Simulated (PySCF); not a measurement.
## NMR shielding calculation of C7H5NO2

- system: C7H5NO2
- method: GIAO PBE0/6-311G** NMR shielding, non-relativistic, gas phase (PySCF 2.14.0)

The geometry comes from this level: GFN2-xTB. Figures and captions count atoms from 1; the log counts them from 0 in places.

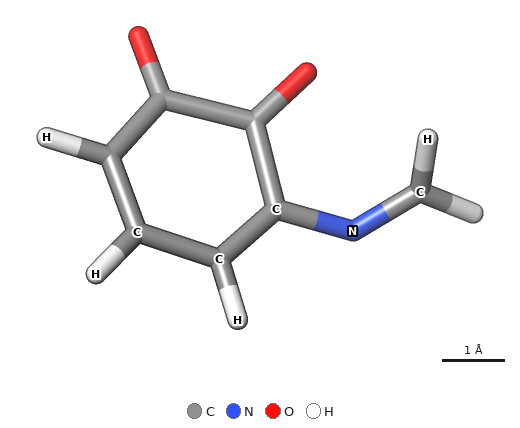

Fig. 1: The structure (stick view, seen at a tilt).

## The input
```
{"job": {"kind": "nmr", "xc": "PBE0", "basis": "6-311G**", "pop": false}, "charge": 0, "multiplicity": 1}
C      2.743615     0.812694     0.257498
N      1.921749     0.278048    -0.528509
C      0.640526    -0.059053    -0.327252
C      0.052114    -1.211806    -0.756775
C     -1.332213    -1.449751    -0.562160
C     -2.162873    -0.541393     0.004870
C     -1.689820     0.745334     0.449017
O     -2.395132     1.683239     0.765745
C     -0.163067     0.950584     0.435959
O      0.378756     1.856497     1.016664
H      2.633441     0.836449     1.340287
H      3.646508     1.233786    -0.161919
H      0.662416    -1.982574    -1.201932
H     -1.725586    -2.401335    -0.890488
H     -3.214848    -0.742729     0.137081
```

The first line tells a small driver script what to run in PySCF; the rest is the geometry in Å.

Hardware: 1 CPU thread, shared host.

Launch command:
```bash
OMP_NUM_THREADS=1 python <driver script> task.json out
```

## Log
```
coarse grid: 13936 points
cycle   1  E = -474.1987891279  dE =  2.147e+00  |g| = 1.099e+00  |ddm| = 3.754e+00
cycle   2  E = -472.8308713034  dE =  1.368e+00  |g| = 2.799e+00  |ddm| = 4.391e+00
cycle   3  E = -474.4220872904  dE = -1.591e+00  |g| = 2.988e-01  |ddm| = 3.559e+00
cycle   4  E = -474.4293035370  dE = -7.216e-03  |g| = 2.750e-01  |ddm| = 5.324e-01
cycle   5  E = -474.4449973016  dE = -1.569e-02  |g| = 7.234e-02  |ddm| = 2.761e-01
cycle   6  E = -474.4460121023  dE = -1.015e-03  |g| = 2.922e-02  |ddm| = 7.921e-02
cycle   7  E = -474.4461872517  dE = -1.751e-04  |g| = 1.182e-02  |ddm| = 3.240e-02
cycle   8  E = -474.4462237174  dE = -3.647e-05  |g| = 3.641e-03  |ddm| = 1.502e-02
cycle   9  E = -474.4462272507  dE = -3.533e-06  |g| = 1.409e-03  |ddm| = 6.331e-03
final grid: 138728 points
cycle  10  E = -474.4461776761  dE = -2.417e-05  |g| = 1.368e-02  |ddm| = 3.553e-02
cycle  11  E = -474.4460402077  dE =  1.375e-04  |g| = 2.962e-02  |ddm| = 3.501e-02
cycle  12  E = -474.4462126925  dE = -1.725e-04  |g| = 2.472e-03  |ddm| = 2.659e-02
cycle  13  E = -474.4462139737  dE = -1.281e-06  |g| = 5.579e-04  |ddm| = 2.246e-03
cycle  14  E = -474.4462140349  dE = -6.124e-08  |g| = 2.379e-04  |ddm| = 5.940e-04
cycle  15  E = -474.4462140468  dE = -1.185e-08  |g| = 7.918e-05  |ddm| = 2.326e-04
cycle  16  E = -474.4462140482  dE = -1.366e-09  |g| = 2.386e-05  |ddm| = 9.755e-05
cycle  17  E = -474.4462140484  dE = -2.299e-10  |g| = 1.359e-05  |ddm| = 4.720e-05
```

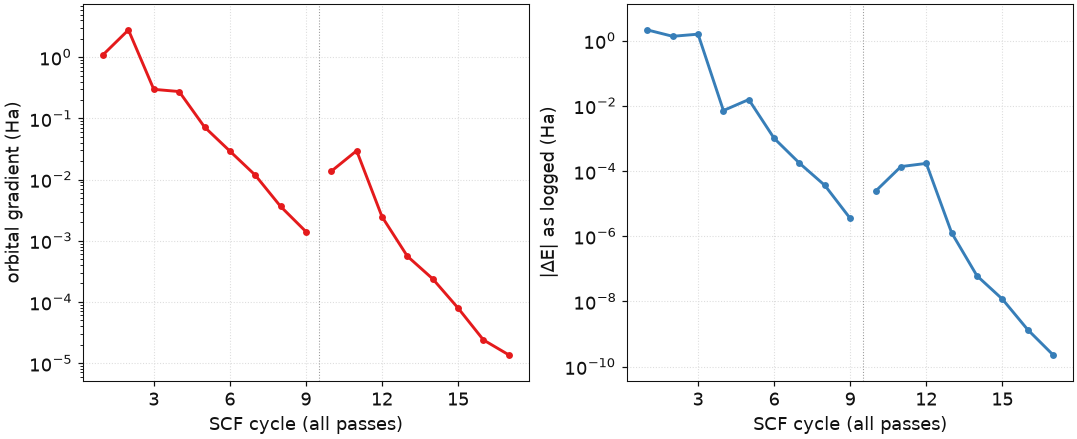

Fig. 2: Convergence of the self-consistent field: orbital gradient and size of the energy change against the SCF cycle. The dotted line marks the change from a coarse to the final integration grid. The first 9 cycles use a coarse grid, the final grid takes over at cycle 10, and the field converges after 17 cycles in all.

```
converged SCF energy = -474.4462140484

GIAO shielding tensors (ppm)
atom      isotropic    diamagn.    paramagn.     s11        s22        s33       span
  0 C       31.011     255.075    -224.063    -42.580     -2.321    137.935    180.515
  1 N     -111.041     328.559    -439.600   -419.783    -97.241    183.900    603.682
  2 C       47.993     260.651    -212.658    -43.209     59.707    127.480    170.688
  3 C       75.227     251.696    -176.469    -11.620     75.423    161.878    173.497
  4 C       43.195     252.601    -209.406    -84.970     46.637    167.919    252.889
  5 C       67.051     253.206    -186.155    -10.876     68.222    143.808    154.684
  6 C        8.806     249.913    -241.108    -96.664     20.536    102.544    199.208
  7 O     -408.590     392.695    -801.285  -1228.421   -379.114    381.763   1610.184
  8 C        9.967     252.793    -242.827    -79.831      5.309    104.423    184.254
  9 O     -370.864     396.406    -767.270  -1140.561   -384.673    412.640   1553.201
 10 H       24.413      32.171      -7.758     20.994     24.583     27.663      6.669
 11 H       24.247      29.018      -4.771     22.924     24.533     25.284      2.360
 12 H       25.917      31.030      -5.113     23.698     24.909     29.144      5.446
 13 H       24.863      29.017      -4.154     22.204     24.480     27.905      5.702
 14 H       26.243      29.497      -3.254     24.640     25.327     28.762      4.122
```

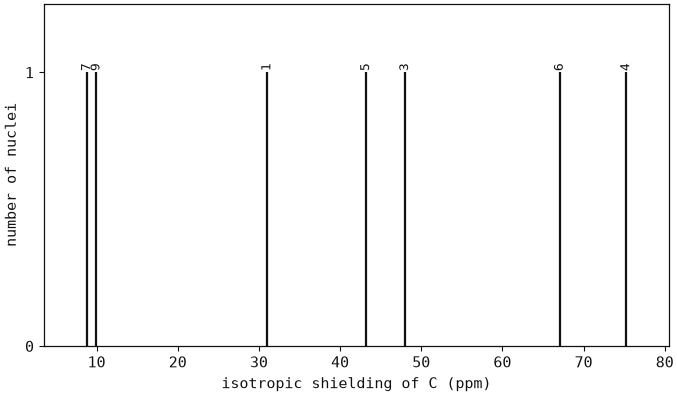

Fig. 3: Isotropic shieldings of the carbon nuclei in this fixed geometry, labelled by atom number; shielding grows to the right, so chemical shift grows to the left. The least shielded is C7 (8.8 ppm), the most shielded C4 (75.2 ppm).

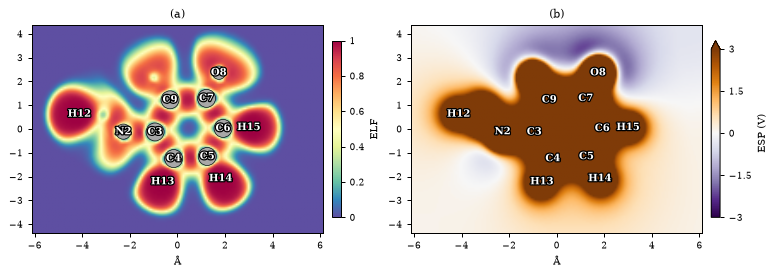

Fig. 4: (a) ELF; (b) electrostatic potential on the plane of atoms C3, C4 and H13. Grey discs, where drawn, cover atomic cores. C–O (1.22 Å): the ELF peaks at about 0.85 between the atoms (a multiple bond by its length, whose ELF region spreads away from the axis). C–C (1.36 Å): the ELF peaks at about 0.95 between the atoms; a multiple bond by its length, whose ELF region spreads away from the axis. C–C (1.42 Å): the ELF peaks at about 0.95 between the atoms, as expected for localised, shared-pair bonding.

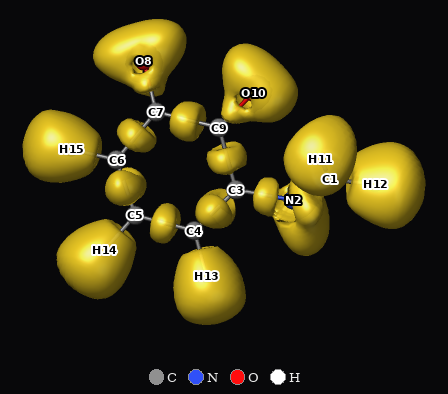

Fig. 5: Isosurface of the electron localisation function at 0.75 (yellow), seen at a tilt. Core shells and regions of very low density are left out. Values along the shortest contacts: C–O (1.20 Å): the ELF peaks at about 0.85 between the atoms; a multiple bond by its length, whose ELF region spreads away from the axis. C–N (1.26 Å): the ELF peaks at about 0.90 between the atoms; a multiple bond by its length, whose ELF region spreads away from the axis.

## Summary

| quantity | value |
| --- | --- |
| outcome | converged |
| total energy | −474.446214 hartree |
| HOMO | −6.52 eV |
| LUMO | −3.60 eV |
| dipole moment | 4.17 D |
| isotropic shielding, C | 8.8 to 75.2 ppm |
| isotropic shielding, N | −111.0 ppm |
| isotropic shielding, O | −408.6 to −370.9 ppm |
| isotropic shielding, H | 24.2 to 26.2 ppm |
| wall time | 61 s |
| peak memory | 0.88 GiB |

## Remarks

Settings chosen away from the usual ones: PBE0/6-311G**.

Hardware: one thread of Arm Neoverse N1. The machine was shared with other jobs.
